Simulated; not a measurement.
CH₆BFS₂Si: several calculations on one system

Part 1: Relaxation

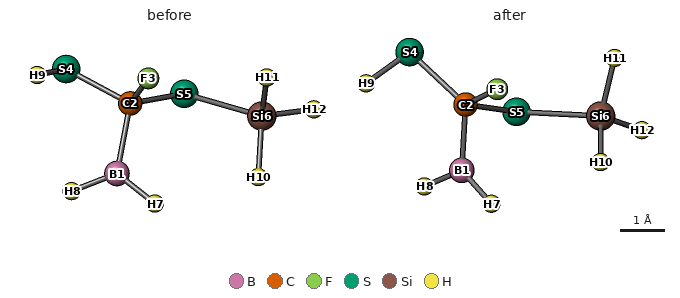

The structure of CH6BFS2Si before (left) and after (right) a relaxation, at one scale.

A ball-and-stick model, seen face on.

The run was meant to prepare an end point of a later path (hydrogen shift) calculation, from a guessed geometry; whether the relaxed structure still is that end point isn't judged here.

Level of theory: RKS B3LYP-D4/def2-SVP.

Input
```yaml
crystal:
  periodic: [false, false, false]
  atoms:
    - { symbol: B, position_ang: [0.3002, -1.5587, -0.5051] }
    - { symbol: C, position_ang: [-0.8495, -0.4401, -0.0916] }
    - { symbol: F, position_ang: [-0.85, -0.2548, 1.2669] }
    - { symbol: S, position_ang: [-2.4212, -1.0346, -0.5609] }
    - { symbol: S, position_ang: [-0.555, 1.1389, -0.9795] }
    - { symbol: Si, position_ang: [1.0922, 1.8815, 0.2347] }
    - { symbol: H, position_ang: [1.4171, -1.3354, -0.2558] }
    - { symbol: H, position_ang: [-0.0213, -2.5002, -1.0649] }
    - { symbol: H, position_ang: [-2.4629, -2.0905, 0.41] }
    - { symbol: H, position_ang: [2.2468, 0.9624, 0.1404] }
    - { symbol: H, position_ang: [0.6735, 1.9698, 1.6658] }
    - { symbol: H, position_ang: [1.5071, 3.2065, -0.2258] }
basis:
  gaussian: { orbitals: def2-SVP }
hamiltonian:
  xc: b3lyp
  dispersion: d4
relax:
  f_tol: 0.02
  max_steps: 50
```

Command:
```bash
dft run input.yaml --threads 2 --pin off --max-ram 3072MiB --backend cpu --events-out ev --progress --plain --runs-dir out
```

> Summarise the run.

The atom that moves furthest after the best rigid fit is H8 (0.84 Å). By element the largest moves are H 0.84 Å, S 0.62 Å, F 0.43 Å, C 0.37 Å, B 0.29 Å, Si 0.07 Å. Some distances before and after: B1–S5 2.869 → 2.170 Å, B1–C2 1.657 → 1.557 Å, C2–S5 1.835 → 1.919 Å, S4–H9 1.435 → 1.354 Å. Among the angles between lasting bonds that change: B1–C2–S5 110.4° → 76.5°, B1–C2–S4 109.1° → 124.2°, B1–C2–F3 109.8° → 117.8°. Among other motions, torsion angles change about C2–S5 by about 25°. The energy falls by 90.4 kJ/mol in 13 geometry steps. Largest force component: 2.5 eV/Å at the start, 0.018 eV/Å at the end.

Part 2: Relaxation

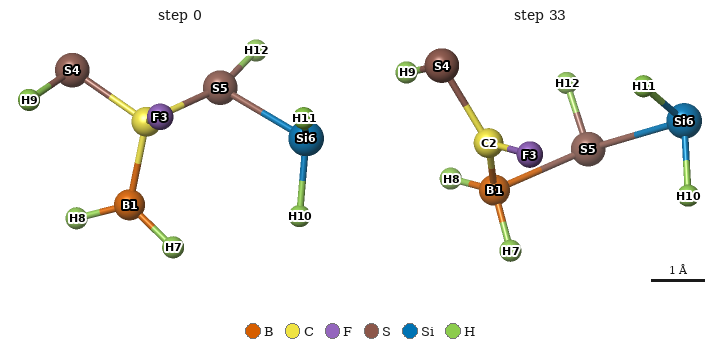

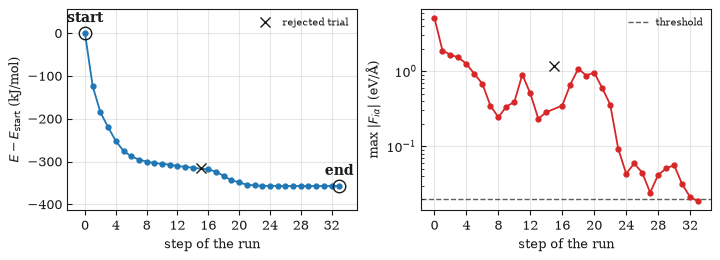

First and last geometry of a relaxation of CH₆BFS₂Si, with the history of the run. Style: ball-and-stick. Shown face on.

The run was meant to prepare an end point of a later path (hydrogen shift) calculation, from a guessed geometry; whether the relaxed structure still is that end point isn't judged here.

All numbers below come from an electronic-structure code, RKS B3LYP-D4/def2-SVP.

Input file:
```yaml
crystal:
  periodic: [false, false, false]
  atoms:
    - { symbol: B, position_ang: [0.3002, -1.5587, -0.5051] }
    - { symbol: C, position_ang: [-0.8495, -0.4401, -0.0916] }
    - { symbol: F, position_ang: [-0.85, -0.2548, 1.2669] }
    - { symbol: S, position_ang: [-2.4212, -1.0346, -0.5609] }
    - { symbol: S, position_ang: [-0.555, 1.1389, -0.9795] }
    - { symbol: Si, position_ang: [1.0922, 1.8815, 0.2347] }
    - { symbol: H, position_ang: [1.4171, -1.3354, -0.2558] }
    - { symbol: H, position_ang: [-0.0213, -2.5002, -1.0649] }
    - { symbol: H, position_ang: [-2.4629, -2.0905, 0.41] }
    - { symbol: H, position_ang: [2.2468, 0.9624, 0.1404] }
    - { symbol: H, position_ang: [0.6735, 1.9698, 1.6658] }
    - { symbol: H, position_ang: [-0.71152, 2.15414, -1.90102] }
basis:
  gaussian: { orbitals: def2-SVP }
hamiltonian:
  xc: b3lyp
  dispersion: d4
relax:
  f_tol: 0.02
  max_steps: 50
```

Run as
```bash
dft run input.yaml --threads 2 --pin off --max-ram 3072MiB --backend cpu --events-out ev --progress --plain --runs-dir out
```

Q: What do the curves and the structures tell?

A: It converged. S5 moves most after the best rigid fit: 1.23 Å. By element the largest moves are S 1.23 Å, H 1.19 Å, C 0.82 Å, F 0.80 Å, Si 0.50 Å, B 0.37 Å. Among the contacts that change: S4–S5 2.895 → 3.871 Å, C2–S5 1.835 → 2.744 Å, B1–S5 2.869 → 2.070 Å, S5–Si6 2.177 → 2.298 Å. New bonds form, among them: B1–S5 (2.87 → 2.07 Å). Bonds break, among them: C2–S5 (1.84 → 2.74 Å). Bond angles that change, for instance: B1–C2–S4 109.1° → 128.5°, S5–Si6–H10 110.1° → 91.5°, S5–Si6–H11 110.0° → 97.2°. Among other motions, torsion angles change about S5–Si6 by about 65°. Over 32 accepted moves (33 points after the start) the energy falls by 357.1 kJ/mol. Largest force component: 5.1 eV/Å at the start, 0.019 eV/Å at the end. The line search rejected the trial step at point 15 of the run, counted from 0. Cost: 3.1 min on 2 threads of Intel(R) Xeon(R) Platinum 8259CL CPU @ 2.50GHz (Skylake/Cascade Lake) (shared host), peak memory 0.34 GiB.

Part 3: Path

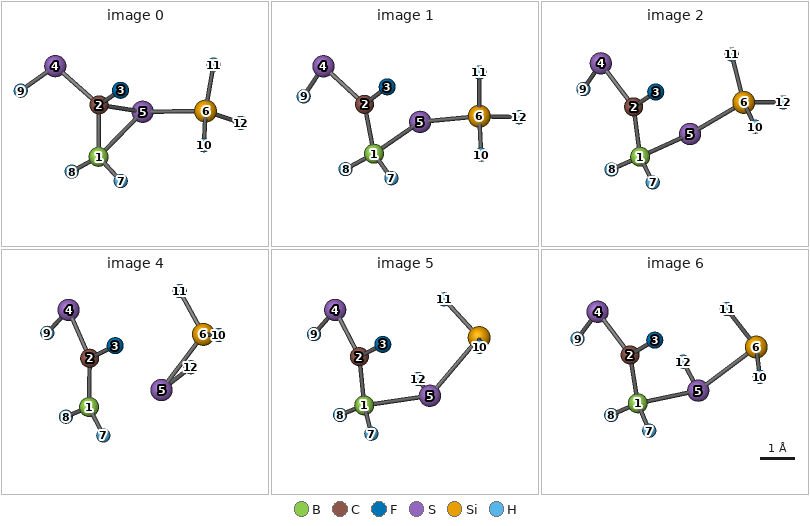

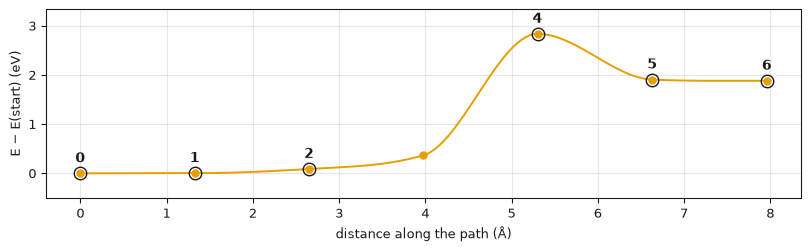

A nudged-elastic-band calculation for CH6BFS2Si. Images are numbered from 0 (start) to 6 (end). A ball-and-stick model, seen face on.

All numbers below come from RKS B3LYP-D4/def2-SVP. Run with 5 movable images; climbing image; force threshold 0.03 eV/Å; iteration limit 46; starting path through a guess of the saddle point.

Read off the barrier and say what moves.

A hydrogen atom shifts from one atom to another. Breaking: Si6–H12 (1.49 → 1.89 at the top → 2.83 Å). Forming: S5–H12 (2.91 → 1.49 at the top → 1.35 Å). The highest point, image 4, lies 2.84 eV above the start and 0.95 eV above the end; the end is at +1.88 eV relative to the start. The band converged in 38 iterations, with a climbing image at the top.
